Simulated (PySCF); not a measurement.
**Run report: Nb⁺, atomic calculation**

Nb⁺, configuration 1s2 2s2 2p6 3s2 3p6 3d10 4s2 4p6 4d3 5s1, multiplicity 3. Computed at this level: unrestricted LDA, def2-TZVPPD with ECP28, scalar-relativistic core potential (PySCF).

### Input file
```python
from pyscf import gto, scf, dft, mp, cc
mol = gto.M(atom="Nb 0 0 0", charge=1, spin=2, symmetry="D2h",
            basis="def2-TZVPPD",
            ecp="def2-TZVPPD")
mf = dft.UKS(mol, xc="LDA,VWN")
mf.irrep_nelec = {'Ag': (1, 2), 'B1g': (1, 0), 'B2g': (1, 0), 'B3g': (1, 0), 'B1u': (1, 1), 'B2u': (1, 1), 'B3u': (1, 1)}
mf.kernel()
```

The script is an equivalent of what the driver set up; the driver started from orbitals of its own, so the log can be shorter than this script's would be, and it computed the properties (radii, ⟨L²⟩, response) afterwards. It held the occupations shell by shell, which the script's counts by irreducible representation don't always enforce.

### The program's output (extracts)
```
damping factor = 0
level_shift factor = 0
DIIS = <class 'pyscf.scf.diis.CDIIS'>
diis_start_cycle = 1
diis_space = 10
diis_damp = 0
SCF conv_tol = 1e-09
SCF conv_tol_grad = None
number electrons alpha = 7  beta = 5
XC functionals = LDA,VWN
    P. A. M. Dirac.,  Math. Proc. Cambridge Philos. Soc. 26, 376 (1930)
    F. Bloch.,  Z. Phys. 57, 545 (1929)
    S. H. Vosko, L. Wilk, and M. Nusair.,  Can. J. Phys. 58, 1200 (1980)
cycle= 1 E= -56.3619987181627  delta_E= -0.00739  |g|= 0.0292  |ddm|= 0.478
cycle= 2 E= -56.3621738115674  delta_E= -0.000175  |g|= 0.0214  |ddm|= 0.102
cycle= 3 E= -56.362383184653  delta_E= -0.000209  |g|= 0.000275  |ddm|= 0.0341
cycle= 4 E= -56.3623832283145  delta_E= -4.37e-08  |g|= 3.58e-06  |ddm|= 0.0014
cycle= 5 E= -56.3623832283203  delta_E= -5.85e-12  |g|= 4.34e-07  |ddm|= 1.26e-05
converged SCF energy = -56.3623832283203  <S^2> = 3.000213  2S+1 = 3.6056694
```

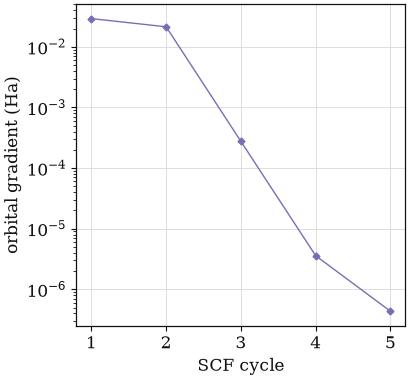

Figure 1. Convergence: orbital gradient against the SCF cycle. The residual falls at every step. It goes from 0.029 to 4.3×10⁻⁷ in 5 steps.

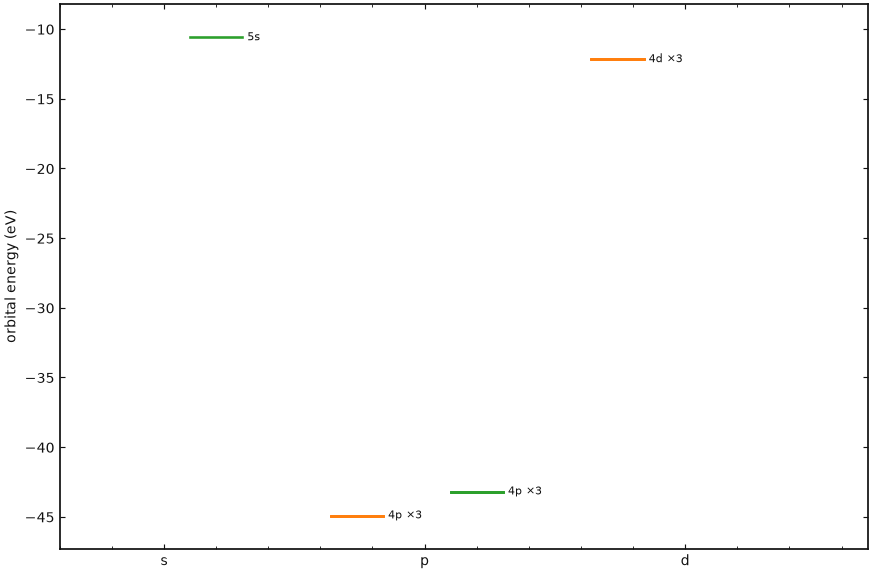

Figure 2. Orbital energies of the mean field, from the top down to −44.9 eV, by angular momentum, α spin at the left of each column and β at the right; ×n counts the orbitals under one label. Empty levels that the record names by l alone aren't drawn. The highest filled orbital is 5s β at −10.6 eV, the lowest empty one d α at −11.8 eV.

### Key numbers

```
                                                quantity                      value
                                                 outcome                  converged
total energy (valence electrons, under a core potential)         −56.362383 hartree
                                                    ⟨S²⟩                      3.000
                                                    ⟨L²⟩                      12.00
                                          SCF iterations                          5
                                                hardware  1 CPU thread, shared host
```

### Notes

The driver held the occupations shell by shell, and empty d levels lie below the filled 5s. The script shown fixes the counts by irreducible representation only, so by itself it can fall to another configuration. This is not the ground configuration of the species. ⟨S²⟩ is 3.00 where a pure state of this multiplicity has 2.00, so the determinant is spin-contaminated.
